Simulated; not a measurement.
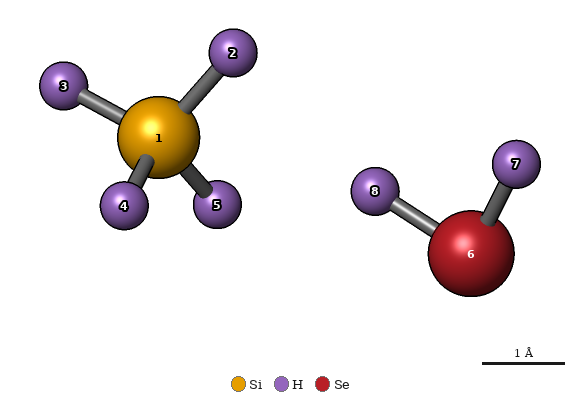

Starting structure of SiH6Se (coarse preliminary run). Style: ball-and-stick. Shown at a tilt.

Level of theory: RKS PBE-D4/def2-SVP.

The input:
```yaml
crystal:
  periodic: [false, false, false]
  atoms:
    - {symbol: Si, position_ang: [0.024800, 0.011700, -1.548200]}
    - {symbol: H, position_ang: [1.166100, 0.384400, -0.707700]}
    - {symbol: H, position_ang: [0.407300, 0.086300, -2.953300]}
    - {symbol: H, position_ang: [-1.072700, 0.936400, -1.273800]}
    - {symbol: H, position_ang: [-0.384800, -1.347500, -1.203700]}
    - {symbol: Se, position_ang: [-0.548100, -0.400600, 2.788800]}
    - {symbol: H, position_ang: [0.504900, 0.351300, 3.417200]}
    - {symbol: H, position_ang: [-0.097500, -0.022000, 1.480600]}
basis:
  gaussian: {orbitals: def2-SVP}
hamiltonian: {xc: pbe, dispersion: d4}
relax: {f_tol: 0.03, max_steps: 250}
```

Run as
```bash
dft run in.yaml --threads 4 --pin off --events-out ev --progress --plain --max-ram 9574MiB
```

**Where does the relaxation end?**

Over 2 geometry steps the energy falls by 11.1 kJ/mol. Largest force component: 1.2 eV/Å at the start, 0.017 eV/Å at the end. The largest moves after the best rigid fit, 0.062 Å, are those of H3 and H7. By element the largest moves are H 0.062 Å, Se 0.056 Å, Si 0.017 Å. Among the contacts that change: Se6–H8 1.434 → 1.484 Å, Se6–H7 1.438 → 1.484 Å, Si1–H3 1.458 → 1.502 Å, Si1–H2 1.466 → 1.504 Å.

Step by step:

```tsv
step	E − E(0), kJ/mol	largest force component, eV/Å
0	0.00	1.1681
1	-10.38	0.2383
2	-11.14	0.0171
```

The structure at the end:

```xyz
8

Si    0.0267    0.0139   -1.5650
H     1.2058    0.3958   -0.7130
H     0.4134    0.0867   -3.0144
H    -1.1062    0.9622   -1.2925
H    -0.3976   -1.3854   -1.2203
Se   -0.5718   -0.4167    2.8366
H     0.5160    0.3630    3.4767
H    -0.0862   -0.0195    1.4919
```

After the run, drawn alike:

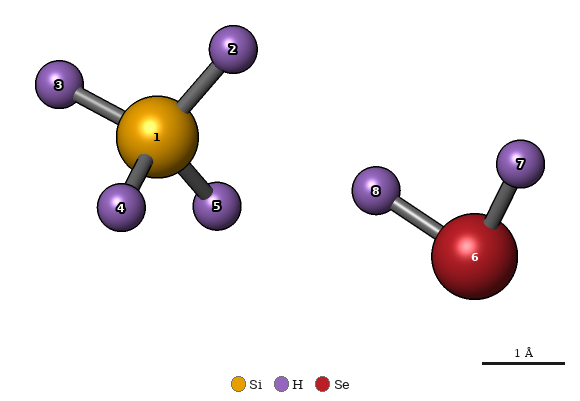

Limits of the set-up: the start holds two separate molecules, 2.6 Å apart at their closest, whose relative position is a soft coordinate.

Timing: the run behind this (8 atoms in its input) needed 1.4 s on 4 threads of Intel Xeon 6975P-C. The host was shared, and the program was a development build.
